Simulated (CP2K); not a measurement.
# SiN2H4 (Si(NH2)2): a chain of runs

We compute a structure relaxation (singlet SiN2H4, PM3), then energy and gradient (doublet [SiN2H4]+, PM3), then a structure relaxation (doublet [SiN2H4]+, PM3), then energy and gradient (singlet SiN2H4, PM3) of H4N2Si. 

Program for the calculation: CP2K 2026.2.

2 further runs of the same task are left out: 1 that didn't finish, 1 set aside as unsound or not needed.

### 1 The molecule

SiN2H4: 7 atoms, total charge 0, spin state singlet. SMILES: `N[Si]N`. The coordinates come from a GFN2-xTB relaxation. This is one conformer, not always the lowest. The run starts from this shape.

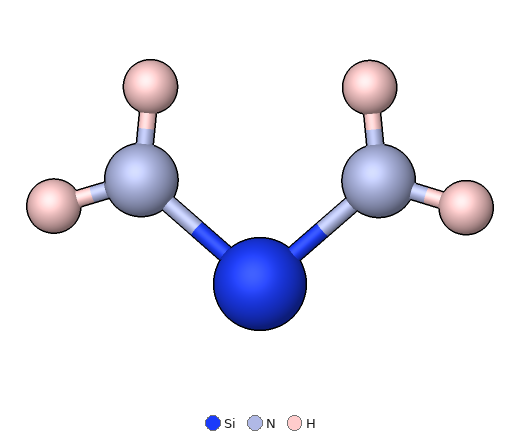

The structure, seen from a chosen angle (silicon blue, nitrogen light blue, hydrogen pink).

### 2 A structure relaxation at PM3 (run 1)

molecule.inp reads:

```
&GLOBAL
   PROJECT_NAME molecule
   RUN_TYPE GEO_OPT
   PRINT_LEVEL LOW
&END GLOBAL

&MOTION
   &GEO_OPT
      OPTIMIZER BFGS
      MAX_ITER 100
      MAX_FORCE 4.5E-04
      RMS_FORCE 3.0E-04
   &END GEO_OPT
   &PRINT
      &TRAJECTORY
         &EACH
            GEO_OPT 1
         &END EACH
      &END TRAJECTORY
      &FORCES ON
         &EACH
            GEO_OPT 1
         &END EACH
      &END FORCES
      &RESTART OFF
      &END RESTART
      &RESTART_HISTORY OFF
      &END RESTART_HISTORY
   &END PRINT
&END MOTION

&FORCE_EVAL
   METHOD QUICKSTEP
   &DFT
      &QS
         METHOD PM3
         EPS_DEFAULT 1.0E-10
         &SE
            &COULOMB
               CUTOFF [angstrom] 50
               RC_RANGE [angstrom] 0
            &END COULOMB
            &EXCHANGE
               CUTOFF [angstrom] 50
               RC_RANGE [angstrom] 0
            &END EXCHANGE
         &END SE
      &END QS
      &POISSON
         PERIODIC NONE
         POISSON_SOLVER ANALYTIC
      &END POISSON
      &SCF
         SCF_GUESS ATOMIC
         EPS_SCF 1.0E-06
         MAX_SCF 100
         ADDED_MOS 2
         &DIAGONALIZATION
            ALGORITHM STANDARD
         &END DIAGONALIZATION
         &MIXING
            METHOD DIRECT_P_MIXING
            ALPHA 0.4
         &END MIXING
      &END SCF
      &PRINT
         &MOMENTS
            PERIODIC F
            REFERENCE COM
            MAX_MOMENT 1
         &END MOMENTS
         &MULLIKEN OFF
         &END MULLIKEN
         &HIRSHFELD OFF
         &END HIRSHFELD
      &END PRINT
   &END DFT
   &SUBSYS
      &CELL
         ABC 12.5 9.6 9.4
         PERIODIC NONE
      &END CELL
      &COORD
         UNIT bohr
         Si     0.0181981     1.6641873    -1.4401225
         N      2.4638060     0.0307080    -0.0679923
         H      4.2870516     0.3977307    -0.4463911
         H      2.2608683    -1.4143277     1.1669437
         N     -2.4612738     0.1017618    -0.0466573
         H     -4.2766770     0.5520457    -0.3726540
         H     -2.2919732    -1.3321246     1.2068736
      &END COORD
      &TOPOLOGY
         &CENTER_COORDINATES
         &END CENTER_COORDINATES
      &END TOPOLOGY
   &END SUBSYS
&END FORCE_EVAL
```

Launch:

```console
$ OMP_NUM_THREADS=1 cp2k.psmp -i molecule.inp -o molecule.out
```

Standard output, shortened:

```text
CP2K| version string:                                       CP2K version 2026.2
[...]
 GLOBAL| Method name                                                        CP2K
[...]
 GLOBAL| Run type                                                        GEO_OPT
[...]
                             - Atoms:                                          7
[...]
                             - Spherical basis functions:                     16
[...]
 Number of electrons:                                                         18
[...]
     1 P_Mix/Diag. 0.40E+00    0.0     0.82692459       -12.7935545221 -1.28E+01
[...]
  *** SCF run converged in    16 steps ***
[...]
 ENERGY| Total FORCE_EVAL ( QS ) energy [hartree]            -16.885148583037854
[...]
 OPT| Step number                                                              0
[...]
 OPT| Total energy [hartree]                                      -16.8851485830
[...]
 OPT| Step number                                                              6
[...]
 OPT| Total energy [hartree]                                      -16.8871998955
[...]
 OPT| Step number                                                              7
[...]
     7 DIIS/Diag.  0.24E-06    0.0     0.00000063       -16.8872007895 -5.44E-08
  *** SCF run converged in     7 steps ***
  Core-core repulsion energy [eV]:                            749.87848370946699
  Core Hamiltonian energy [eV]:                              -713.67646313259104
  Two-electron integral energy [eV]:                         -991.45224704603504
  Electronic energy [eV]:                                   -1209.40258665560850
  Total energy [eV]:                                         -459.52410294614151
  Atomic reference energy [eV]:                               458.84699618802733
  Heat of formation [kcal/mol]:                               -15.61445401992457
[...]
 ENERGY| Total FORCE_EVAL ( QS ) energy [hartree]            -16.887200789511631
[...]
```

Run time: 0.56 s. Hardware: 1 thread of Arm Neoverse N1, shared host; peak memory 0.14 GiB.

Steps, from the record of the run:

```tsv
step	energy from the first frame kept (eV)	largest force (eV/Å)
1	0.0000	0.4223
2	-0.0098	0.1711
3	-0.0155	0.1772
4	-0.0245	0.2676
5	-0.0265	0.1910
6	-0.0275	0.0224
7	-0.0276	0.0053
8	-0.0276	0.0053
```

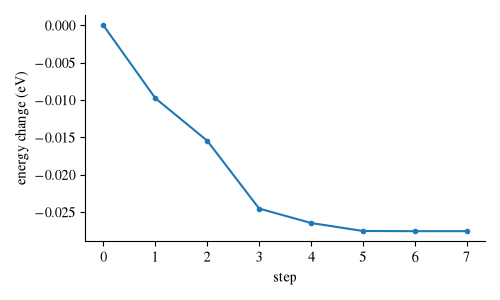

Energy along the run.

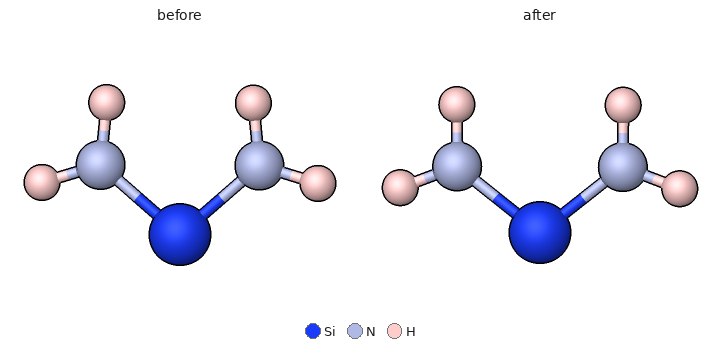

Before and after, at one scale.

After the run. Bond lengths: Si1–N2 1.726 Å, Si1–N5 1.726 Å, N2–H3 0.997 Å, N2–H4 0.997 Å, N5–H6 0.997 Å, N5–H7 0.997 Å. Angles: N2–Si1–N5 104.1°, Si1–N2–H3 121.7°, Si1–N2–H4 128.2°, Si1–N5–H6 121.7°, Si1–N5–H7 128.2°, H3–N2–H4 110.1°, H6–N5–H7 110.1°.

### 3 The doublet cation: energy and forces at PM3 (run 2)

molecule.inp reads:

```
&FORCE_EVAL
  METHOD Quickstep
  &DFT
    CHARGE 1
    MULTIPLICITY 2
    LSD T
    &QS
      METHOD PM3
      EPS_DEFAULT 1.0E-10
      &SE
        &COULOMB
          CUTOFF [angstrom] 50
          RC_RANGE [angstrom] 0
        &END COULOMB
        &EXCHANGE
          CUTOFF [angstrom] 50
          RC_RANGE [angstrom] 0
        &END EXCHANGE
      &END SE
    &END QS
    &POISSON
      PERIODIC NONE
      POISSON_SOLVER ANALYTIC
    &END POISSON
    # self-consistent field
    &SCF
      SCF_GUESS ATOMIC
      EPS_SCF 1.0E-06
      MAX_SCF 150
      ADDED_MOS 8
      &DIAGONALIZATION
        ALGORITHM STANDARD
      &END DIAGONALIZATION
      &MIXING
        METHOD DIRECT_P_MIXING
        ALPHA 0.4
      &END MIXING
    &END SCF
    &PRINT
      &MOMENTS
        PERIODIC F
        REFERENCE COM
        MAX_MOMENT 1
      &END MOMENTS
      &MO ON
        ENERGIES T
        OCCUPATION_NUMBERS T
        NDIGITS 6
        &EACH
          QS_SCF 0
        &END EACH
        ADD_LAST NUMERIC
      &END MO
      &HIRSHFELD OFF
      &END HIRSHFELD
    &END PRINT
  &END DFT
  # atoms, cell and kinds
  &SUBSYS
    &CELL
      ABC 12.6 9.6 9.4
      PERIODIC NONE
    &END CELL
    &COORD
      UNIT bohr
      Si    11.8224006    10.5117679     7.6444600
      N     14.3770458     8.9487017     8.9346459
      H     16.1486546     9.4159780     8.4942547
      H     14.3707247     7.5253978    10.1703567
      N      9.2352711     9.0407106     8.9773972
      H      7.4741711     9.5652796     8.5601041
      H      9.2109371     7.6124140    10.2071629
    &END COORD
    &TOPOLOGY
      &CENTER_COORDINATES
      &END CENTER_COORDINATES
    &END TOPOLOGY
  &END SUBSYS
  # extra output
  &PRINT
    &FORCES ON
    &END FORCES
  &END PRINT
&END FORCE_EVAL

&GLOBAL
  PROJECT_NAME molecule
  RUN_TYPE ENERGY_FORCE
  PRINT_LEVEL MEDIUM
&END GLOBAL
```

Launch:

```console
$ OMP_NUM_THREADS=1 cp2k.psmp -i molecule.inp > molecule.out 2>&1
```

Standard output, shortened:

```text
CP2K| version string:                                       CP2K version 2026.2
[...]
 GLOBAL| Method name                                                        CP2K
[...]
 GLOBAL| Run type                                                   ENERGY_FORCE
[...]
                             - Atoms:                                          7
[...]
                             - Spherical basis functions:                     16
[...]
 Number of electrons:                                                          9
[...]
  *** SCF run converged in    20 steps ***
  Core-core repulsion energy [eV]:                            749.87850223666703
  Core Hamiltonian energy [eV]:                              -689.69190313411741
  Two-electron integral energy [eV]:                        -1023.83913786882567
  Electronic energy [eV]:                                   -1201.61147206853025
  Total energy [eV]:                                         -451.73296983186327
  Atomic reference energy [eV]:                               458.84699618802733
  Heat of formation [kcal/mol]:                               164.05335806162915
[...]
 ENERGY| Total FORCE_EVAL ( QS ) energy [hartree]            -16.600881903440328
[...]
```

Run time: 0.44 s. Hardware: 1 thread of Arm Neoverse N1, shared host; peak memory 0.14 GiB.

(Part 1 of 3 ends here.)
